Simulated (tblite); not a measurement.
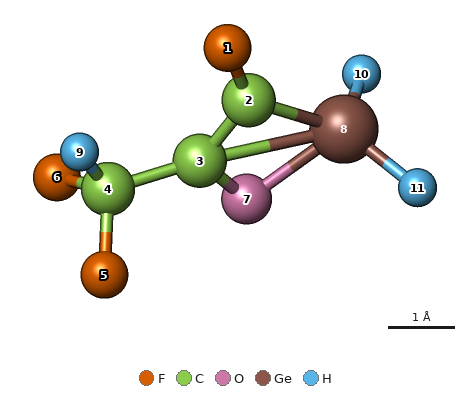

*The input geometry (ball-and-stick view, seen at a tilt; atoms are numbered from 1 in the order of the input). Sticks mark near contacts.*

C$_{3}$H$_{3}$F$_{3}$GeO: frequency calculation

C$_{3}$H$_{3}$F$_{3}$GeO, computed with GFN2-xTB harmonic vibrations, gas phase (tblite 0.8.0).

It belongs to a series of runs on one base structure; here: H on C replaced by CHF2.

**Input file**
```
{"job": {"kind": "ir", "xc": "GFN2-xTB", "basis": "xTB"}, "charge": 0, "multiplicity": 1}
F      0.472379     2.274068    -0.021641
C      0.637692     0.945675     0.018846
C     -0.294454    -0.011425    -0.021035
C     -1.786822     0.090621    -0.116199
F     -2.385517    -0.499400     0.944441
F     -2.250916    -0.537812    -1.221037
O      0.307568    -1.234174     0.043396
Ge     2.009652    -0.453504     0.133694
H     -2.112998     1.142440    -0.155476
H      2.781051    -0.884398    -1.085575
H      2.627791    -0.829421     1.454621
```

The first line tells a small driver script what to run in tblite; the rest is the geometry in Å.

Launched with:
```bash
OMP_NUM_THREADS=1 python <driver script> task.json out
```

**Log**
```
mode    cm-1     km/mol
  1      28.3      1.56
  2      83.0      2.37
  3     133.5      8.90
  4     216.9      6.65
  5     223.6      2.83
  6     270.8      7.83
  7     316.8     28.53
  8     407.9     12.76
  9     443.7     29.37
 10     500.3     33.34
 11     509.9     38.95
 12     554.0     11.59
 13     604.2     19.54
 14     622.1     12.07
 15     683.8    115.88
 16     750.8    185.68
 17     850.2     50.24
 18    1022.5    209.65
 19    1065.1     88.92
 20    1144.2    371.22
 21    1245.7     53.68
 22    1253.2     13.03
 23    1281.5     41.68
 24    1681.7      5.81
 25    1905.9    142.84
 26    1990.4    411.94
 27    2894.8     21.10
```

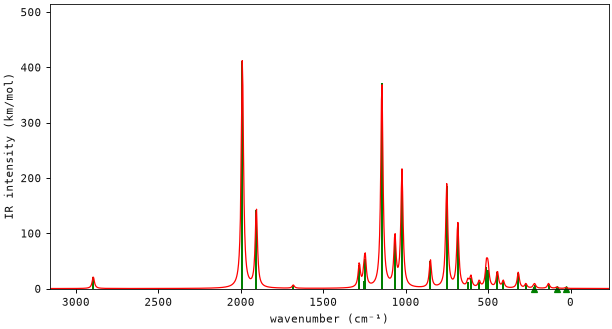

*Harmonic infrared spectrum, unscaled: sticks (degenerate modes added up, dark ones marked on the axis) with a Lorentzian envelope of 16 cm⁻¹ full width, scaled to the tallest stick.*

27 modes from 28 to 2895 cm⁻¹, none imaginary. The strongest line is at 1990 cm⁻¹ (412 km/mol).

**Key numbers**

| quantity | value |
| --- | --- |
| outcome | converged |
| total energy | −764.4015 eV |
| zero-point energy | 32.4300 kcal/mol |
| hardware | 1 CPU thread, shared host |
| wall time | 0.89 s |
| peak memory | 0.18 GiB |

Hardware used: one thread of Intel Xeon at 2.5 GHz. The machine was shared with other jobs.
